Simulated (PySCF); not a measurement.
**CH$_{9}$NSi$_{5}$ (SMILES N#C[SiH]1[SiH2][SiH2][SiH2][SiH2]1): density, localisation and related maps**

Input

```
{"job": {"kind": "nmr", "xc": "PBE0", "basis": "pcSseg-1"}, "charge": 0, "multiplicity": 1}
N     -2.713292     0.485379     2.650368
C     -2.380800     0.405082     1.554823
Si    -1.747998     0.258993    -0.191500
Si    -0.691759    -1.831501    -0.313518
Si     1.595811    -1.425206    -0.040233
Si     1.945982     0.887478    -0.110804
Si    -0.122491     1.934795    -0.421167
H     -2.994337     0.425798    -0.952985
H     -0.980723    -2.419669    -1.629170
H     -1.248689    -2.791286     0.642539
H      2.077628    -1.998067     1.221257
H      2.375111    -2.124300    -1.069588
H      2.594971     1.365632     1.114806
H      2.883432     1.258739    -1.177811
H     -0.239538     2.511990    -1.767707
H     -0.360906     3.065086     0.479279
```

Run with:

```sh
OMP_NUM_THREADS=1 python probes_run.py task.json out
```

Geometry: GFN2-xTB.

The calculation used PySCF, PBE0/pcSseg-1, SCF density, gas phase, non-relativistic.

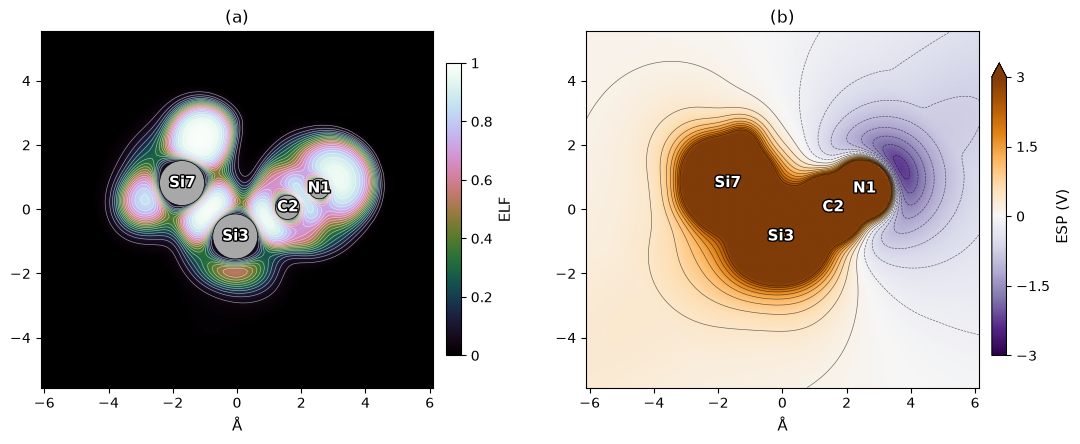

Figure 1. (a) electron localisation function; (b) electrostatic potential on the plane of atoms C2, Si3 and Si7. Grey discs cover the atomic cores in the ELF map.

Q: What do the fields say about this system?

A:
- Atoms in the plane: N, C and Si.
- C–N (1.15 Å): the ELF peaks at about 0.90 between the atoms (a multiple bond).
- C–Si (1.86 Å): the ELF peaks at about 0.95 between the atoms (a shared electron pair).
- Si–Si (2.35 Å): the ELF peaks at about 1 between the atoms; a shared electron pair.
- The ELF also peaks beside N1, away from the bonds: lone-pair regions.
- In this plane, outside the dense part of the molecule, the potential is most negative (−2.3 V) near N1.

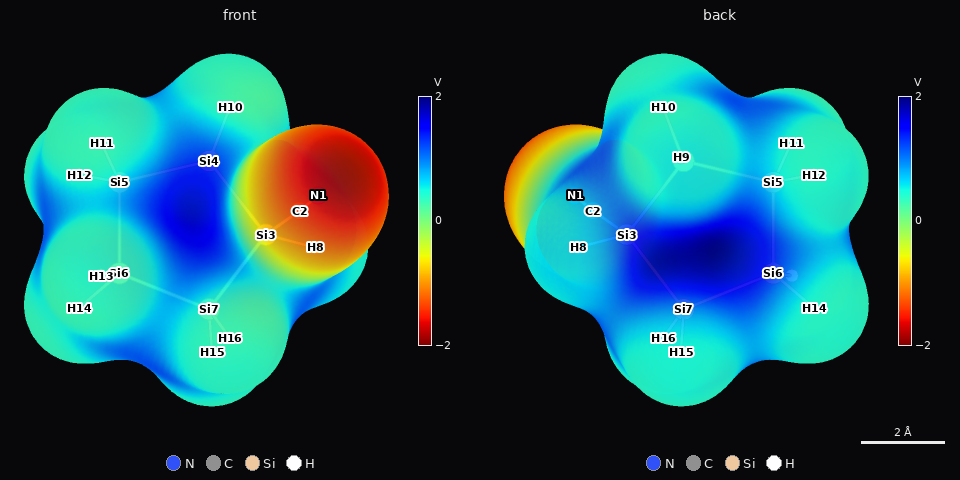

Figure 2. The molecular electrostatic potential painted on the density surface at 0.002 e/bohr³, seen from the front and from behind; red is negative and blue positive.

Q: Where is the surface potential most negative and most positive?

A: The most negative region (about −1.8 V) lies over N1, the most positive (about +1.9 V) over the Si atoms. N1 is a likely acceptor of a hydrogen bond.

Q: What dipole moment does the calculation give?

A: Its dipole moment is 4.02 D.

Run time: the PBE0/pcSseg-1 NMR shielding run behind this (16 atoms in its input) took 2.4 min on one thread (processor not recorded).
